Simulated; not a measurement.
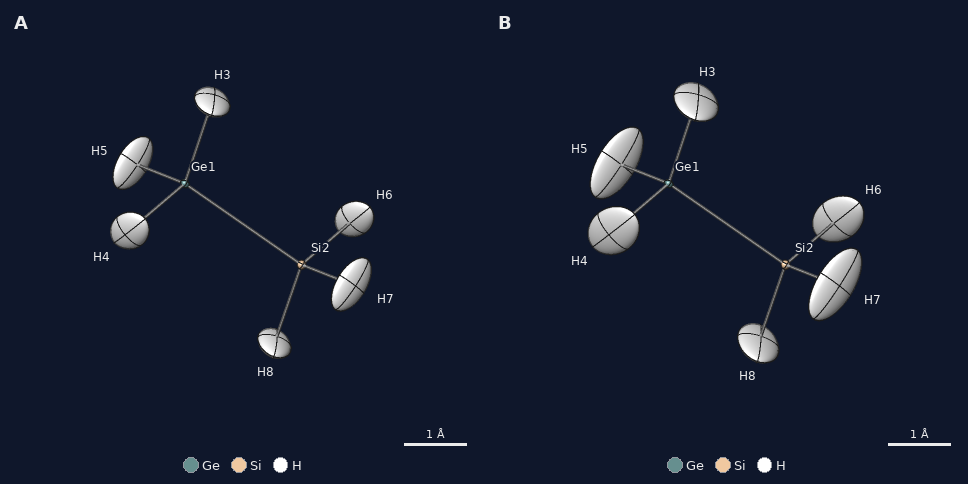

Displacement ellipsoids at the 50 % level, from the internal vibrations of the free molecule (harmonic, no overall translation or rotation; no half-axis is drawn under 0.075 Å). Vibrations computed with RKS PBE0-D4/def2-TZVP. One panel is for 298 K, the other for 600 K.

Which panel is for 600 K?

Answer. B.

How much does the mean-square displacement of H6 grow, and why?

Answer. U_eq goes from 0.0466 to 0.0817 Å², a factor of 1.8. Modes below kT (417 cm⁻¹ at 600 K) grow about in proportion to T, and the lowest lies at 120 cm⁻¹; the mean-square amplitude of a mode is its zero-point value times coth(ħω/2kT), which comes close to 1 only above about 3kT.

Timing: the PBE0-D4/def2-TZVP vibrational analysis behind this (8 atoms in its input) took 21 s of wall time on 8 threads of Arm Neoverse V2. The host was shared, so the time is rough. The program was a development build.
